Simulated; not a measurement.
## Electronic structure of CH6O2Si in real space

Input

```
crystal:
  periodic: [false, false, false]
  atoms:
    - {symbol: O, position_ang: [0.863681, 1.105979, -1.833044]}
    - {symbol: C, position_ang: [0.545707, 0.829062, -0.517888]}
    - {symbol: O, position_ang: [-0.132726, -0.398728, -0.432623]}
    - {symbol: Si, position_ang: [-0.562717, -1.122374, 0.981169]}
    - {symbol: H, position_ang: [0.045416, 1.170088, -2.334717]}
    - {symbol: H, position_ang: [-0.085889, 1.616942, -0.078214]}
    - {symbol: H, position_ang: [1.497732, 0.783024, 0.022068]}
    - {symbol: H, position_ang: [-1.233774, -2.388962, 0.613607]}
    - {symbol: H, position_ang: [0.636277, -1.390490, 1.822174]}
    - {symbol: H, position_ang: [-1.490708, -0.255639, 1.760470]}
basis:
  gaussian: {orbitals: def2-TZVPP}
hamiltonian: {xc: pbe0, dispersion: d4}
output: {orbitals: {seedname: orbitals}}
```

Command:

```sh
dft run in.yaml --threads 2 --pin off --events-out ev --progress --plain --max-ram 4352MiB
```

Geometry: PBE0-D4/def2-TZVP.

Computed with RKS PBE0-D4/def2-TZVPP.

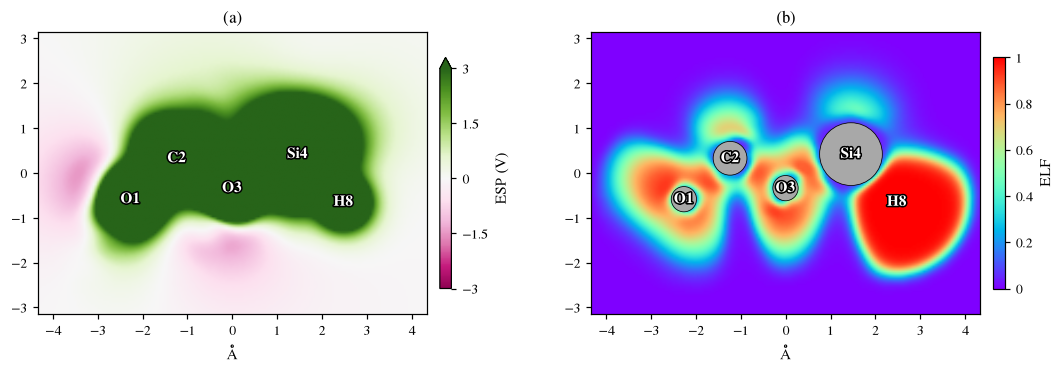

Figure 1. (a) electrostatic potential; (b) electron localisation function on the plane of atoms O3, Si4 and H8. Grey discs cover the atomic cores in the ELF map.

### What do the fields say about this system?

The section cuts through O, C, Si and H sites. C–O (1.38 Å): the ELF peaks at about 0.90 between the atoms (a polar covalent bond). Si–O (1.65 Å): the ELF peaks at about 0.85 between the atoms: a shared but strongly polarised pair. Si–H (1.48 Å): the ELF climbs to about 1 towards the hydrogen, as it does in any bond to H. The ELF also peaks beside O3 and O1, away from the bonds: lone-pair regions. In this plane, outside the dense part of the molecule, the potential is most negative (−1.5 V) near O1.

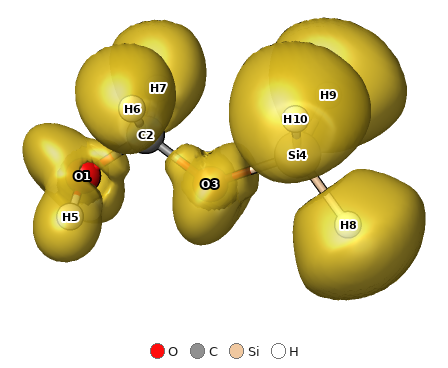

Figure 2. Isosurface of the ELF at 0.75 (yellow), seen at a tilt. Core shells and regions of very low density are left out.

### What do the ELF domains correspond to?

The surface consists of five regions around hydrogen nuclei, one region on O in which the atom's valence shell and bonds are merged and one joined region spread over several atoms (H, O), in which their bonds and any lone pairs are merged.

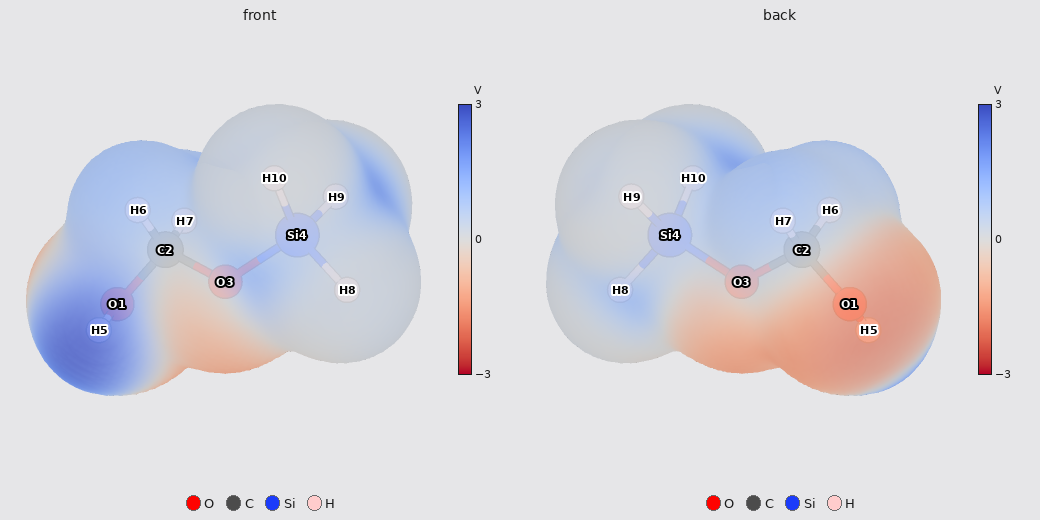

Figure 3. The molecular electrostatic potential painted on the density surface at 0.002 e/bohr³, seen from the front and from behind; red is negative and blue positive.

### Where is the surface potential most negative and most positive?

The most negative region (about −1.4 V) lies over O1, the most positive (about +2.4 V) over H5. O1 is a likely acceptor of a hydrogen bond.

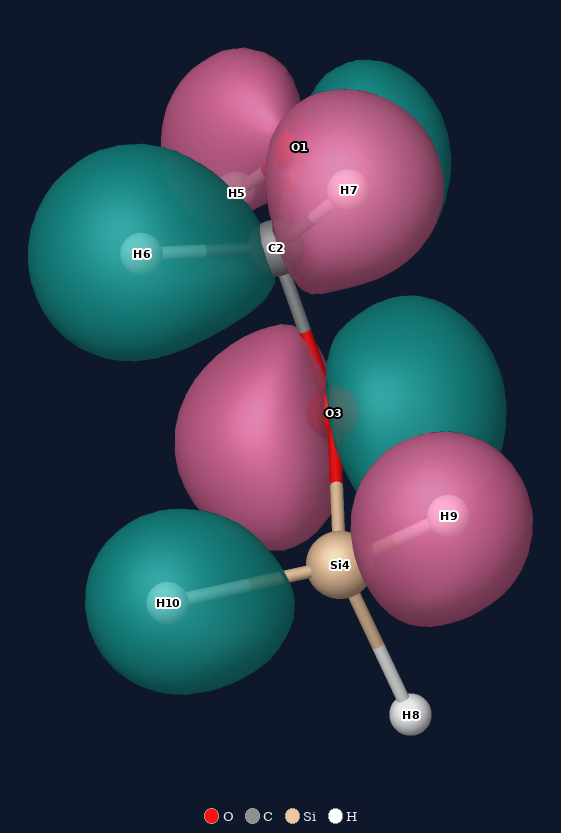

Figure 4. The HOMO at ±0.1 Å⁻³ᐟ² (teal and pink are the two phases), seen at an oblique angle.

### Describe this orbital and give its energy.

It lies mainly on O3 (about 35 %), O1 (about 15 %), C2 (about 15 %) and H6 (about 10 %). Its energy is −8.18 eV.

The PBE0-D4/def2-TZVPP single point behind this (10 atoms in its input) took 3.5 s on 2 threads of Arm Neoverse V1. The host was shared with other jobs. The program was a development build.
